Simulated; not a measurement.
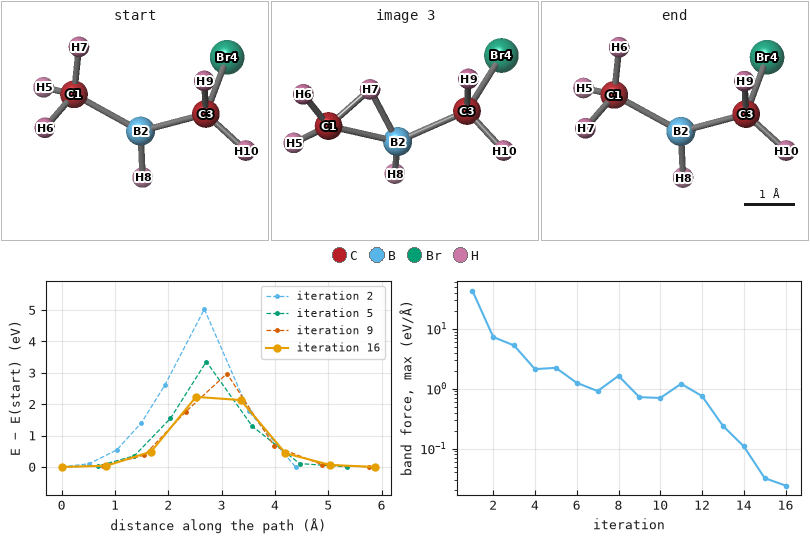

A search for the minimum-energy path of C2H6BBr by the nudged elastic band. Images are numbered from 0 (start) to 7 (end). The plot follows the band through its iterations. Style: ball-and-stick. Shown from a free direction.

Computed with an electronic-structure code, RKS PBE-D4/def2-SVP. Settings: 6 movable images; no climbing image; force threshold 0.03 eV/Å; iteration limit 60; starting path through a guess of the saddle point.

**Did the band converge, and can the barrier be trusted?**

The run is converged, with reservations. The band converged in 16 iterations. The largest component of the band force went from 44 to 0.024 eV/Å. No image climbed, so unless symmetry puts the highest image on the saddle point, the true maximum along this path can be higher. The first iteration put the highest image at 13.08 eV. The two ends have the same energy, and the highest point, image 3, lies 2.23 eV above the start.

Run time: the PBE-D4/def2-SVP path search behind this (10 atoms in its input) took 1.9 min on 2 threads of Intel Xeon Platinum 8488C (Sapphire Rapids), with a peak memory of 0.16 GiB. The host was shared, and the program was a development build.
